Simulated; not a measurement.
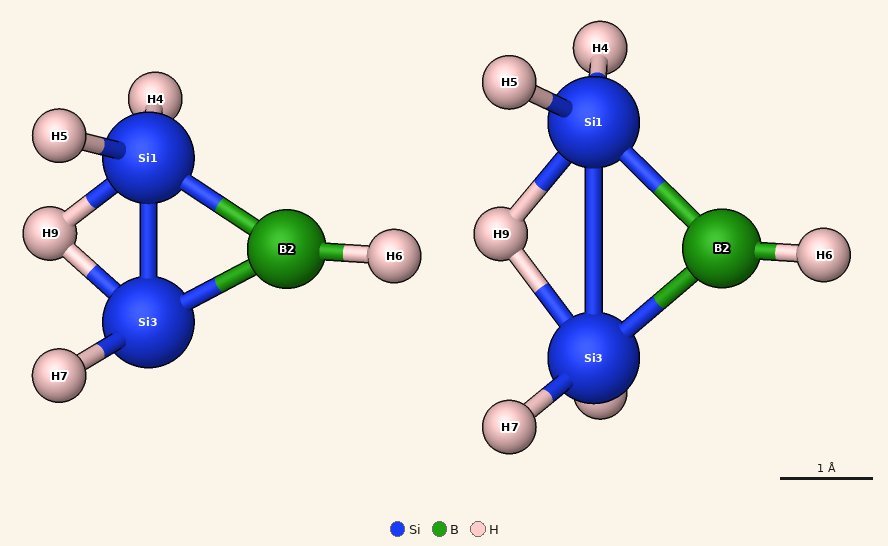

Two geometries of BSi2H6 (charge +1), drawn at one scale. One is the start of a relaxation, the other its converged end. Style: ball-and-stick. Shown at a tilt.

All numbers below come from RKS PBE-D4/def2-SVP. (force threshold 0.03 eV/Å; at most 250 steps)

Q: Which one is relaxed?

A: The right one is the relaxed one. It is one of the separated reactants of a reaction. After 6 geometry steps the energy has fallen by 531.5 kJ/mol. The largest force component goes from 13 to 0.018 eV/Å. The largest moves after the best rigid fit, 0.59 Å, are those of H atoms. Largest moves by element: H 0.59 Å, Si 0.40 Å, B 0.10 Å. Some distances before and after: Si–Si 1.821 → 2.613 Å, H–Si 1.481 → 1.709 Å, B–Si 1.876 → 2.004 Å, B–H 1.273 → 1.201 Å. Among the angles between lasting bonds that change: Si–H–Si 75.8° → 99.7°, B–Si–H 113.1° → 89.5°, Si–B–Si 58.1° → 81.4°.

The run behind this (9 atoms in its input) took 8.5 s on 2 threads of Arm Neoverse V2. Command: `dft run in.yaml --threads 2 --pin off --events-out ev --progress --plain --max-ram 4352MiB`. The host was shared, so the time is rough. The program was a development build.
